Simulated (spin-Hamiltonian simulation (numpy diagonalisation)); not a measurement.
# An aluminium centre: a simulated EPR spectrum

The curve is the simulated first-derivative EPR signal of a spin-1/2 centre with an aluminium nucleus in a powder at 9.6 GHz. The parameters are chosen ones, not those of a real sample.

Parameters: spin S = 1/2; g = 2.0227, 2.0262 and 2.0234 along x, y and z; A⊥(²⁷Al) = 561 MHz and A∥(²⁷Al) = 627 MHz; line width 0.65 mT from peak to peak.

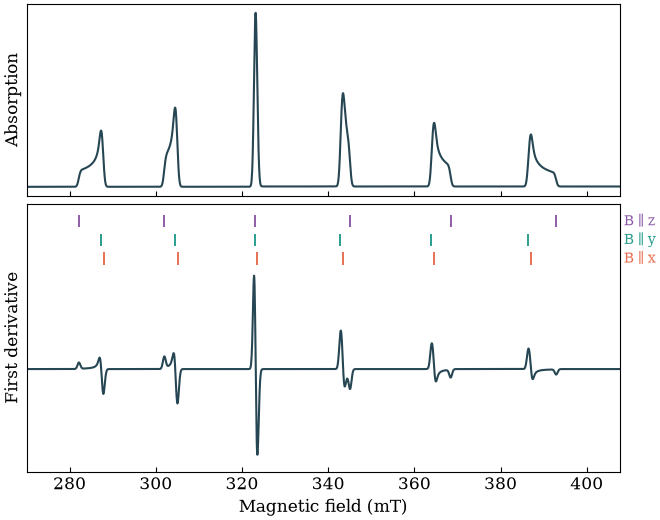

The marks above the curve show where single crystallites absorb with the field along the named axis, the nucleus included.

**How do the six marks for a field along z give the size of the hyperfine constant?** They run from 282.1 to 392.9 mT, 22.16 mT a step on average. With g = 2.023, |A| = g μ_B ΔB / h = 628 MHz, close to the 627 MHz put in.
